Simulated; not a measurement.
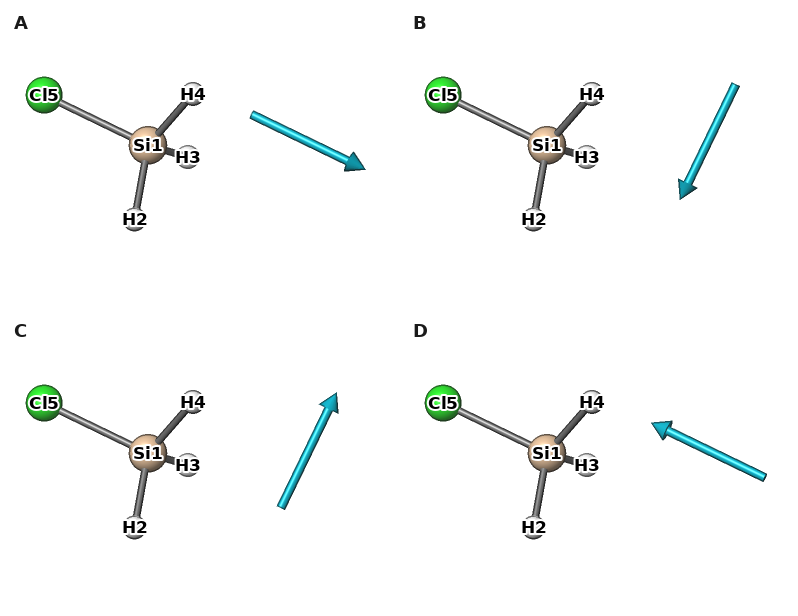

The same molecule four times, each with an arrow. The geometry was computed by an optimisation with PBE0-D4/def2-TZVP. Level of theory: RKS PBE0-D4/def2-TZVP.

### Which arrow points along the dipole moment, from the negative to the positive end?

A. The dipole moment is 1.26 D; it points from the side of Cl5 to the side of H2, H3, H4 (the outermost atoms at the two ends).

A run of the PBE0-D4/def2-TZVP vibrational analysis behind this (5 atoms in its input) took 5.5 s of wall time on 4 threads of Arm Neoverse V2. The host was shared, so the time is rough. The program was a development build.
